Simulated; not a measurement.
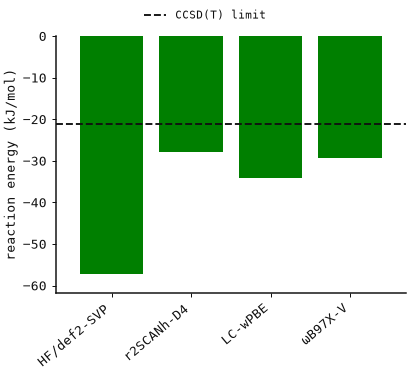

Electronic reaction energy of CH₆O₃Sn ([CH3][Sn]([OH])([OH])[OH]) + H₂ ([H][H]) → SnH₄O₃ ([OH][SnH]([OH])[OH]) + CH₄ (C) (SMILES in brackets) at several levels (functionals in def2-TZVPP unless a basis is named), isolated molecules at PBE0-D4 triple-zeta geometries, minima by their frequencies, no zero-point or thermal terms. The line is frozen-core CCSD(T) at the basis limit (MP2 extrapolated from triple and quadruple zeta, plus CCSD(T) less MP2 in a smaller set). No dispersion term is added to LC-wPBE. The distance of HF/def2-SVP to the limit includes basis error. Core potentials past Kr.

What do zero-point energy and temperature add?

Zero-point change 13.7 kJ/mol; at 298.15 K and 1 bar the CCSD(T) limit plus thermal terms gives an enthalpy of reaction of −11.5 and a free energy of −14.0 kJ/mol (harmonic PBE0-D4 modes, ideal gas).

Give the values.

```tsv
level	kJ/mol	less CCSD(T) limit
HF/def2-SVP	−57.2	−36.2
r2SCANh-D4	−28.0	−6.9
LC-wPBE	−34.0	−12.9
ωB97X-V	−29.3	−8.3
CCSD(T) limit	−21.1	0.0
```

Note: outer-core shells are correlated without core-valence functions, which makes the correlated values less sure; spin-orbit coupling is left out, and with Sn it can shift these values.
